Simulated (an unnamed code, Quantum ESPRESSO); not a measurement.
# STM maps of W(100), 3 layers, 2×2 cell, Cl on a top site, part 3 of 4

Aim: filled- and empty-state images of W(100), 3 layers, 2×2 cell, Cl on a top site in the Tersoff-Hamann picture.

Quantum ESPRESSO 7.5; plane-wave DFT, PBE, GBRV ultrasoft pseudopotentials; geometry and cross-check by the unnamed code with PAW datasets.

So far. Step 2 (Relaxation with the unnamed code): The relaxation lowers the energy by 62 meV an atom. Held were the atoms numbered 1, 2, 3 and 4; the forces quoted are those on the free ones. Step 4 (Potential by pp.x): The vacuum slopes by 27 meV/Å, alike on both sides: the field of the images of an uncorrected polar slab, so these levels are no clean work functions.

### 5. Non-self-consistent run on a denser mesh

An energy window needs more k-points and empty bands than the ground state, and tightly converged tails in the vacuum.

File nscf.in:

```
&control
  prefix = 'nscf'
  outdir = './out'
  pseudo_dir = './pseudo'
  calculation = 'nscf'
/
&system
  ibrav = 0
  nat = 13
  ntyp = 2
  ecutwfc = 40
  ecutrho = 200
  occupations = 'smearing'
  smearing = 'gaussian'
  degauss = 0.01
  nbnd = 101
/
&electrons
  conv_thr = 1e-09
  mixing_beta = 0.4
  electron_maxstep = 120
  mixing_mode = 'local-TF'
  diago_full_acc = .true.
/
ATOMIC_SPECIES
  W   183.8400  w_pbe_v1.2.uspp.F.UPF
  Cl  35.4500  cl_pbe_v1.4.uspp.F.UPF
CELL_PARAMETERS angstrom
  6.32000000000000 0.00000000000000 0.00000000000000
  0.00000000000000 6.32000000000000 0.00000000000000
  0.00000000000000 0.00000000000000 20.16000000000000
ATOMIC_POSITIONS crystal
  W   0.000000000000 0.000000000000 0.372023809500
  W   0.000000000000 0.500000000000 0.372023809500
  W   0.500000000000 0.000000000000 0.372023809500
  W   0.500000000000 0.500000000000 0.372023809500
  W   0.249155548831 0.249155548831 0.446157954751
  W   0.249155548831 0.750844451169 0.446157954751
  W   0.750844451169 0.249155548831 0.446157954751
  W   0.750844451169 0.750844451169 0.446157954751
  W   -0.000000000000 0.000000000000 0.524631878220
  W   -0.000000000000 0.500000000000 0.518705600124
  W   0.500000000000 -0.000000000000 0.518705600124
  W   0.500000000000 0.500000000000 0.518890476131
  Cl  -0.000000000000 0.000000000000 0.639645472889
K_POINTS automatic
  8 8 1 0 0 0
```

On the command line:

```console
$ cp -r out/scf.save out/nscf.save
$ cp out/scf.xml out/nscf.xml
$ OMP_NUM_THREADS=1 mpirun -n 4 pw.x -nk 1 -in nscf.in > nscf.out
```

Numbers of over 12 decimals in the logs are rounded to 6 here.

The log of the run:

```text
[banner, memory and clock lines left out]
Program PWSCF v.7.5 starts
[citation notice left out]

[...]
Message from routine setup:
[...]
bravais-lattice index     =            0
     lattice parameter (alat)  =      11.9431  a.u.
     unit-cell volume          =    5434.0207 (a.u.)^3
     number of atoms/cell      =           13
     number of atomic types    =            2
     number of electrons       =       175.00
     number of Kohn-Sham states=          101
     kinetic-energy cutoff     =      40.0000  Ry
     charge density cutoff     =     200.0000  Ry
     Exchange-correlation=  SLA  PW   PBX  PBC
                           (   1   4   3   4   0   0   0)

[...]
PseudoPot. # 1 for W  read from file:
     ./pseudo/w_pbe_v1.2.uspp.F.UPF
     Pseudo is Ultrasoft + core correction, Zval = 14.0
     Generated by new atomic code, or converted to UPF format
     Using radial grid of  923 points,  8 beta functions with:
                l(1) =   0
                l(2) =   0
                l(3) =   0
                l(4) =   1
                l(5) =   1
                l(6) =   2
                l(7) =   2
                l(8) =   3
     Q(r) pseudized with  6 coefficients,  rinner =    1.350   1.350   1.350
                                                       1.350   1.350   1.350
                                                       1.350

     PseudoPot. # 2 for Cl read from file:
     ./pseudo/cl_pbe_v1.4.uspp.F.UPF
     Pseudo is Ultrasoft + core correction, Zval =  7.0
     Generated by new atomic code, or converted to UPF format
     Using radial grid of  909 points,  6 beta functions with:
                l(1) =   0
                l(2) =   0
                l(3) =   1
                l(4) =   1
                l(5) =   2
                l(6) =   2
     Q(r) pseudized with  8 coefficients,  rinner =    1.300   1.300   1.300
                                                       1.300   1.300

     atomic species   valence    mass     pseudopotential
     W                14.00   183.84000     W ( 1.00)
     Cl                7.00    35.45000     Cl( 1.00)

      8 Sym. Ops. (no inversion) found

[...]
number of k points=    15  Gaussian smearing, width (Ry)=  0.0100
[...]
Dense  grid:   259399 G-vectors     FFT dimensions: (  54,  54, 180)

     Smooth grid:   185557 G-vectors     FFT dimensions: (  50,  50, 160)

     The potential is recalculated from file :
     ./out/nscf.save/charge-density

     negative rho (up, down):  8.069E-01 0.000E+00
     Starting wfcs are  160 randomized atomic wfcs

     Band Structure Calculation
     Davidson diagonalization with overlap
     c_bands:  1 eigenvalues not converged
     c_bands:  1 eigenvalues not converged
     c_bands:  1 eigenvalues not converged
     c_bands:  1 eigenvalues not converged
     c_bands:  1 eigenvalues not converged
     c_bands:  1 eigenvalues not converged
     c_bands:  2 eigenvalues not converged

     ethr =  5.71E-13,  avg # of iterations =101.2

     End of band structure calculation

          k = 0.0000 0.0000 0.0000 ( 23101 PWs)   bands (ev):

   -71.8771 -71.6971 -71.6662 -71.6507 -71.6460 -71.6112 -71.6013 -71.5886
   -71.4537 -71.4537 -71.4440 -71.4156 -36.5477 -36.5275 -36.4488 -36.4488
   -36.3167 -36.3167 -36.2206 -36.1074 -36.0894 -36.0894 -36.0866 -35.9634
   -35.9634 -35.9071 -35.8865 -35.8862 -35.8862 -35.8340 -35.7636 -35.7636
   -35.6664 -35.6664 -35.6503 -35.6392 -35.6392 -35.6327 -35.6222 -35.4534
   -35.4397 -35.4076 -35.3213 -35.3213 -35.2789 -35.2789 -35.2126 -35.2126
   -13.4004  -5.7161  -3.3026  -3.3026  -3.0966  -2.7559  -2.5592  -2.5558
    -2.4847  -2.2823  -2.1072  -1.9783  -1.6631  -1.6631  -1.6316  -1.3106
    -0.6194  -0.6194  -0.4212  -0.4212  -0.0023   0.0116   0.0927   0.1167
     0.2124   0.2124   0.3207   0.5198   0.6894   0.6894   1.6023   1.6023
     1.6615   1.6615   1.7231   2.1097   2.5086   2.5086   2.5293   2.5570
     2.6037   3.3996   3.3996   3.5066   3.5472   3.5472   3.5896   3.7410
     3.7410   3.9392   4.0508   4.0508   4.2520

          k = 0.0000 0.1250 0.0000 ( 23160 PWs)   bands (ev):

   -71.8771 -71.6959 -71.6671 -71.6505 -71.6463 -71.6114 -71.6021 -71.5887
   -71.4533 -71.4518 -71.4444 -71.4167 -36.5413 -36.5214 -36.4489 -36.4352
   -36.3076 -36.3074 -36.2313 -36.1467 -36.0894 -36.0824 -36.0398 -35.9906
   -35.9610 -35.9247 -35.9039 -35.8876 -35.8786 -35.8350 -35.7863 -35.7802
   -35.7064 -35.6938 -35.6549 -35.6427 -35.6127 -35.5895 -35.5796 -35.4444
   -35.4283 -35.3895 -35.3279 -35.3214 -35.2871 -35.2858 -35.2223 -35.2162
   -13.4003  -5.6321  -3.3853  -3.2098  -3.0672  -2.6985  -2.5324  -2.4921
    -2.4368  -2.2480  -2.0711  -1.9340  -1.7865  -1.6669  -1.5499  -1.3393
    -0.6600  -0.6407  -0.4816  -0.3804  -0.0378   0.0682   0.0762   0.1294
     0.1321   0.1483   0.2775   0.5144   0.5360   0.8603   1.4891   1.5558
     1.6563   1.7345   1.7388   1.8690   2.4931   2.5916   2.6380   2.7291
     2.7964   3.2686   3.3386   3.4304   3.4358   3.4782   3.5048   3.6242
     3.6830   3.7293   3.9190   4.0084   4.1322

[...]
the Fermi energy is     2.4425 ev
     (compare with:     2.4628 eV, computed in scf)

[...]
```

Hardware: 4 MPI ranks of Arm Neoverse V2, shared host.

Numbers from this step:

* Fermi energy: 2.442 eV

### 6. States from -0.5 to 0 eV

plot_num = 10 sums |ψ|² between emin and emax. In the Tersoff-Hamann picture the current is taken as proportional to this sum, best at low bias; filled states show at negative sample bias.

File ildos0.in:

```
&inputpp
  prefix = 'nscf'
  outdir = './out'
  filplot = 'ildos0.dat'
  plot_num = 10
  emin = 1.9425
  emax = 2.4425
/
```

On the command line:

```console
$ OMP_NUM_THREADS=1 mpirun -n 4 pp.x -in ildos0.in > ildos0.out
```

The log of the run:

```text
[banner, memory and clock lines left out]
Program POST-PROC v.7.5 starts

          URL

     ./out/nscf.save/

     IMPORTANT: XC functional enforced from input :
     Exchange-correlation= PBE
                           (   1   4   3   4   0   0   0)
     Any further DFT definition will be discarded
     Please, verify this is what you really want

     negative rho (up, down):  8.069E-01 0.000E+00

     Calling punch_plot, plot_num =  10
     Writing data to file  ildos0.dat
     Message from routine chdens:
     namelist plot not found or invalid, exiting
```

Numbers from this step:

| Item | Value |
| --- | --- |
| decay constant κ of the states from -0.5 to 0 eV (the density falls as exp(−2κz)) | 1.229 Å⁻¹ |

Window -0.5 to 0 eV. The planar mean of the window's density by height over the top atom:

```csv
height over the top atom (Å),planar mean of the window's density (e/Å³)
1.50,1.0e-4
1.70,5.8e-5
1.90,3.3e-5
2.10,1.9e-5
2.30,1.1e-5
2.50,6.7e-6
2.70,4.0e-6
2.90,2.5e-6
3.10,1.5e-6
3.30,9.1e-7
3.50,5.4e-7
3.70,3.2e-7
3.90,2.1e-7
4.10,1.6e-7
4.30,1.2e-7
4.50,7.1e-8
4.70,2.1e-8
4.90,-5.1e-9
```

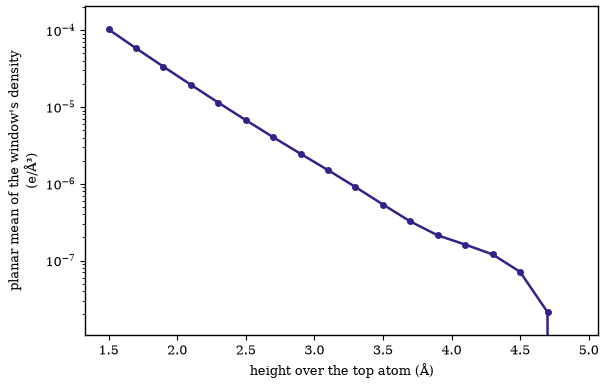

Planar mean of the window's density against height over the top atom.

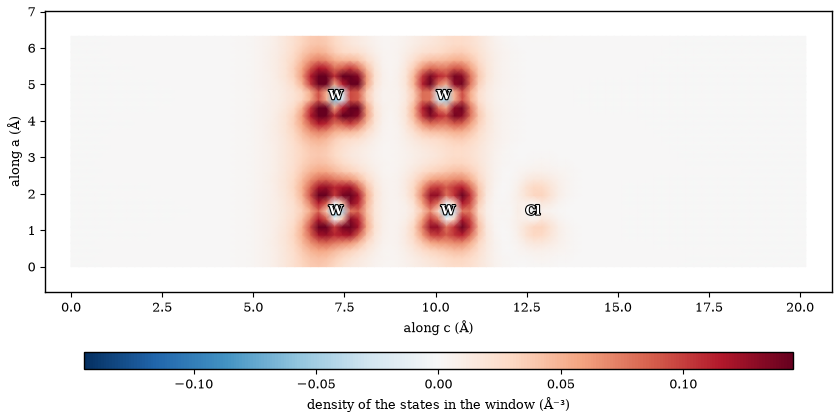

Density of the states in the window in the ca plane at fractional y = 0.000, with atoms of W and Cl within 0.2 Å of it. The map starts off the cell's origin, so that atoms lie inside it.

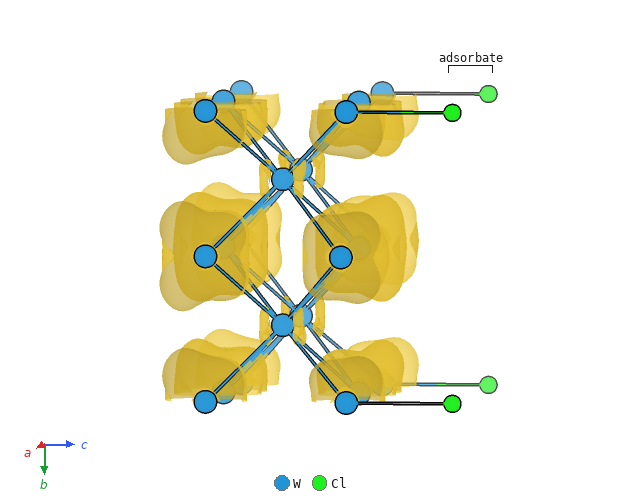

Surfaces of density of the states in the window = ±0.051 Å⁻³, which hold about 50 % of the integral of its size. The two colours are the two signs.

Shared out to the nearest atoms, the density of the states in the window (by size) has 99 % on W; its largest share on one atom is 12 % (W4), and it takes 8 of the 13 atoms to pass 80 %.

### 7. States from 0 to 0.5 eV

File ildos1.in:

```
&inputpp
  prefix = 'nscf'
  outdir = './out'
  filplot = 'ildos1.dat'
  plot_num = 10
  emin = 2.4425
  emax = 2.9425
/
```

On the command line:

```console
$ OMP_NUM_THREADS=1 mpirun -n 4 pp.x -in ildos1.in > ildos1.out
```

Read from the output:

```
corrugation, 0 to 0.5 eV, current set at 2.5 Å                                   : 0.3123 Å
decay constant κ of the states from 0 to 0.5 eV (the density falls as exp(−2κz)) : 1.047 Å⁻¹
```

Window 0 to 0.5 eV. Table of planar mean of the window's density by height over the top atom:

```csv
height over the top atom (Å),planar mean of the window's density (e/Å³)
1.50,3.2e-4
1.70,2.0e-4
1.90,1.3e-4
2.10,8.2e-5
2.30,5.3e-5
2.50,3.5e-5
2.70,2.2e-5
2.90,1.5e-5
3.10,9.5e-6
3.30,6.2e-6
3.50,4.1e-6
3.70,2.8e-6
3.90,1.9e-6
4.10,1.3e-6
4.30,7.6e-7
4.50,4.5e-7
4.70,2.7e-7
4.90,2.4e-7
```

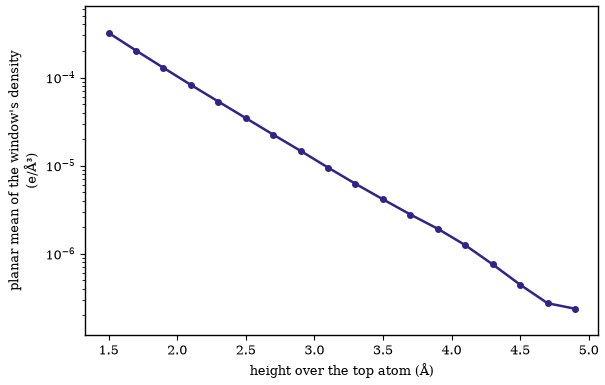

Planar mean of the window's density, plotted against height over the top atom.

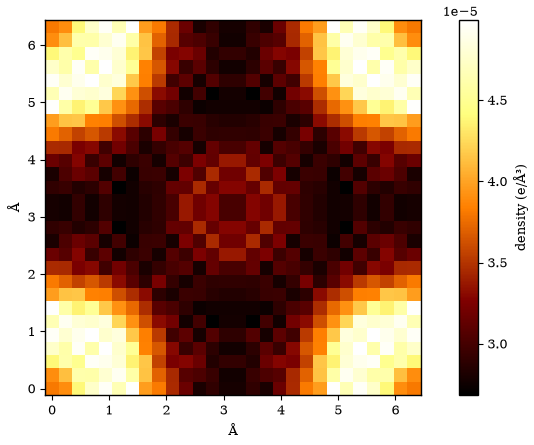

Density over a1 and a2. Window 0 to 0.5 eV about the Fermi level; constant height, 2.5 Å over the top atom. The cell is repeated, with its origin at the lower left corner.

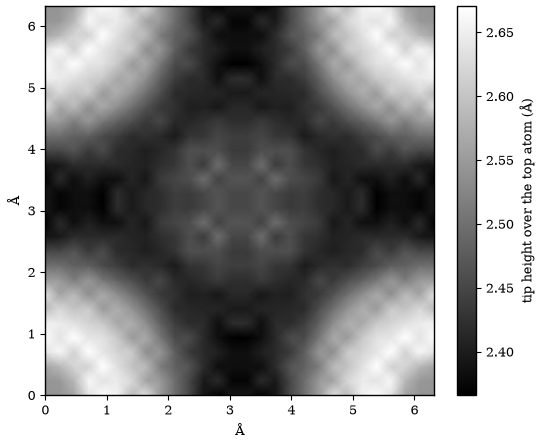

Tip height over the top atom over a1 and a2. Window 0 to 0.5 eV about the Fermi level; constant current, set by the mean density at 2.5 Å. The cell is repeated, with its origin at the lower left corner.

### 8. Image for the window -1.5 to 0 eV

File ildos2.in:

```
&inputpp
  prefix = 'nscf'
  outdir = './out'
  filplot = 'ildos2.dat'
  plot_num = 10
  emin = 0.9425
  emax = 2.4425
/
```

On the command line:

```console
$ OMP_NUM_THREADS=1 mpirun -n 4 pp.x -in ildos2.in > ildos2.out
```

Hardware: 4 MPI ranks.

Numbers from this step:

| Quantity | Value |
| --- | --- |
| decay constant κ of the states from -1.5 to 0 eV (the density falls as exp(−2κz)) | 1.246 Å⁻¹ |

Window -1.5 to 0 eV. Planar mean of the window's density against height over the top atom:

```csv
height over the top atom (Å),planar mean of the window's density (e/Å³)
1.50,2.4e-4
1.70,1.4e-4
1.90,7.8e-5
2.10,4.5e-5
2.30,2.6e-5
2.50,1.5e-5
2.70,9.1e-6
2.90,5.4e-6
3.10,3.2e-6
3.30,2.0e-6
3.50,1.3e-6
3.70,8.0e-7
3.90,4.7e-7
4.10,2.6e-7
4.30,1.3e-7
4.50,9.8e-8
4.70,1.0e-7
4.90,1.0e-7
```

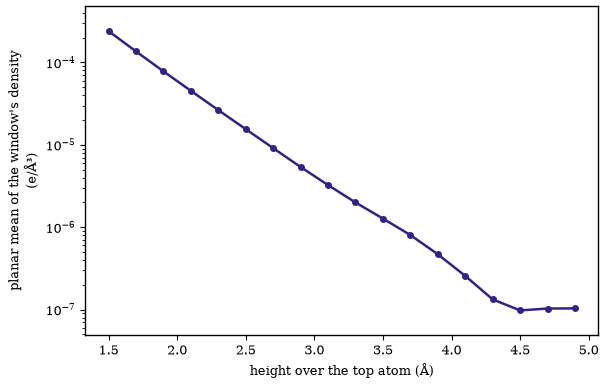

Planar mean of the window's density, plotted against height over the top atom.

### 9. The same in the unnamed code

As a check, the same structure is run in the unnamed code.

Level of this step: plane-wave DFT, PBE, unnamed-code PAW (unnamed code).

File input.yaml:

```yaml
crystal:
  lattice:
    - [6.32, 0.0, 0.0]
    - [0.0, 6.32, 0.0]
    - [0.0, 0.0, 20.16]
  atoms:
    - { symbol: W, position: [0.0, 0.0, 0.3720238095] }
    - { symbol: W, position: [0.0, 0.5, 0.3720238095] }
    - { symbol: W, position: [0.5, 0.0, 0.3720238095] }
    - { symbol: W, position: [0.5, 0.5, 0.3720238095] }
    - { symbol: W, position: [0.2491555488, 0.2491555488, 0.4461579548] }
    - { symbol: W, position: [0.2491555488, 0.7508444512, 0.4461579548] }
    - { symbol: W, position: [0.7508444512, 0.2491555488, 0.4461579548] }
    - { symbol: W, position: [0.7508444512, 0.7508444512, 0.4461579548] }
    - { symbol: W, position: [0.0, 0.0, 0.5246318782] }
    - { symbol: W, position: [0.0, 0.5, 0.5187056001] }
    - { symbol: W, position: [0.5, 0.0, 0.5187056001] }
    - { symbol: W, position: [0.5, 0.5, 0.5188904761] }
    - { symbol: Cl, position: [0.0, 0.0, 0.6396454729] }
kpoints:
  mp_grid: { grid: [8, 8, 1] }
hamiltonian:
  xc: pbe
scf:
  occupations: { method: fermi_dirac, width: 0.05 }
  convergence: { dr2_threshold: 1.0e-08 }
output:
  band_densities:
    - { e_range: [-0.5, 0.0] }
    - { e_range: [0.0, 0.5] }
    - { e_range: [-1.5, 0.0] }
  write_potential: true
  write_density: true
  volumetric_format: npy
```

On the command line:

```console
$ dft run input.yaml --threads 4 --pin off --max-ram 8192MiB --backend cpu --events-out ev --progress --plain --runs-dir out
```

The log of the run:

```text
[...]
Crystal: 13 atoms, lattice volume = 805.239 Å³
Basis set: ecut = 420 eV, 15767 PW (Γ)
Bands: 105, of which v1, the nominal top of the filled ones, is band 88 counted from 1 (87 counted from 0)
Symmetry: 8 space group operations
[...]
k-points: 15 of 64
[...]
SCF iter   1: F=—  HF=-125679.577960 eV  |F-HF|=—  |Δ(HF+E_count)|=         —  Δρ=6.02e-3  dr2=1.29e0  ethr=1.77e-3  ⟨swp⟩=11.5  Hψ=7823  notcnv=0
[...]
SCF iter  10: F=-125679.421979 eV  HF=-125679.421979 eV  |F-HF|=3.19e-9  |Δ(HF+E_count)|=   7.48e-9  Δρ=5.64e-7  dr2=8.00e-9  ethr=5.71e-12  ⟨swp⟩=10.2  Hψ=5430  notcnv=0
SCF 1 converged in 10 iterations: F = -125679.421979 eV  dr2 = 8.00e-9
[...]
NSCF: frozen V_eff on 5 k-points
[...]
SCF converged after 10 iterations
Free energy (F): -125679.421979 eV
[...]
Internal energy: -125679.256247 eV  (E = F + TS)
E sigma→0 (E₀):  -125679.339113 eV
Entropy (-TS):   -0.165732 eV (-12.749 meV/atom)
Fermi energy:    2.457151 eV
[...]
--- Band table (eV; the first three rows and the last of 15) ---
  k-point 0: bands = [... 84 lower, 2.5207, 2.5207, 2.5414, 2.5735, 2.6110, 3.4064, 3.4064, 3.5169, ... 13 higher]
  k-point 1: bands = [... 84 lower, 2.5030, 2.6056, 2.6508, 2.7431, 2.8066, 3.2863, 3.3566, 3.4458, ... 13 higher]
  k-point 2: bands = [... 84 lower, 2.5510, 2.6460, 2.7457, 2.8342, 2.8926, 2.9367, 3.0300, 3.0804, ... 13 higher]
  k-point 14: bands = [... 84 lower, 2.0538, 2.0879, 2.0879, 2.1047, 2.1777, 2.2857, 2.3491, 2.3491, ... 13 higher]
--- Band densities, each state counted as filled ---
  window                                       electrons  max residual (eV)  cut levels
  e_range: [-0.5, 0]                            8.906250             9.0e-6           0
  e_range: [0, 0.5]                            10.031250             6.1e-5           0
  e_range: [-1.5, 0]                           19.812500             9.0e-6           0
```

The job ended after 66 s (4 threads; peak memory 2.5 GiB).

Read from the output:

| Item | Value |
| --- | --- |
| free energy | -125679.4220 eV |
| energy at zero smearing | -125679.3391 eV |
| smearing term TS | 0.1657 eV |
| Fermi energy | 2.457 eV |
| corrugation, -0.5 to 0 eV, current set at 2.5 Å | 0.6245 Å |
| corrugation, -0.5 to 0 eV, current set at 3.5 Å | 0.4169 Å |
| decay constant κ of the states from -0.5 to 0 eV (the density falls as exp(−2κz)) | 1.223 Å⁻¹ |
| apparent barrier height (κ/0.512)², -0.5 to 0 eV | 5.698 eV |
| corrugation, 0 to 0.5 eV, current set at 2.5 Å | 0.2696 Å |
| corrugation, 0 to 0.5 eV, current set at 3.5 Å | 0.1297 Å |
| decay constant κ of the states from 0 to 0.5 eV (the density falls as exp(−2κz)) | 1.110 Å⁻¹ |
| apparent barrier height (κ/0.512)², 0 to 0.5 eV | 4.693 eV |
| corrugation, -1.5 to 0 eV, current set at 2.5 Å | 0.8240 Å |
| corrugation, -1.5 to 0 eV, current set at 3.5 Å | 0.6698 Å |

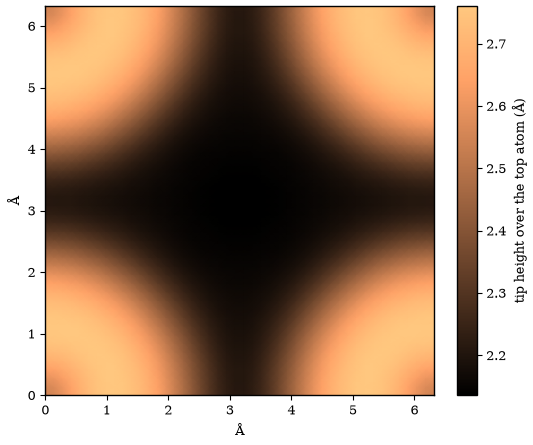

Tip height over the top atom over a1 and a2. Window -0.5 to 0 eV about the Fermi level; constant current, set by the mean density at 2.5 Å. The cell is repeated, with its origin at the lower left corner.

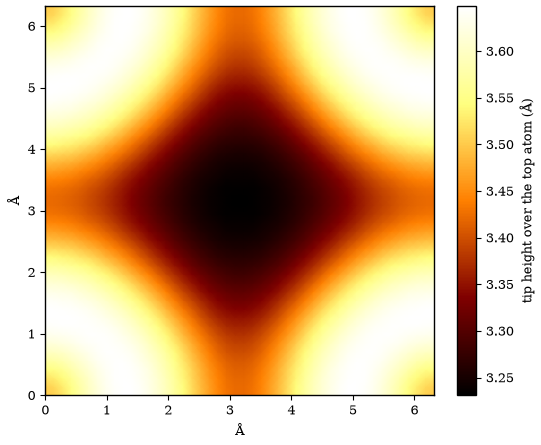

Tip height over the top atom over a1 and a2. Window -0.5 to 0 eV about the Fermi level; constant current, set by the mean density at 3.5 Å. The cell is repeated, with its origin at the lower left corner.

[end of part 3 of 4]

[Logs are printed without paths, hosts, clocks, repeated set-up lines and the standing remarks that a program may print on its own settings, such as how far it seeks lower states.]

[Hosts, paths, dates, database ids (printed as entryN), source tags and the programs' standing remarks are cut or masked in the printed files.]

[Maps of the electrostatic potential energy from the unnamed code leave out the sawtooth potential of an applied field or a dipole correction, so their vacuum need not be flat; planar profiles and work functions include it.]
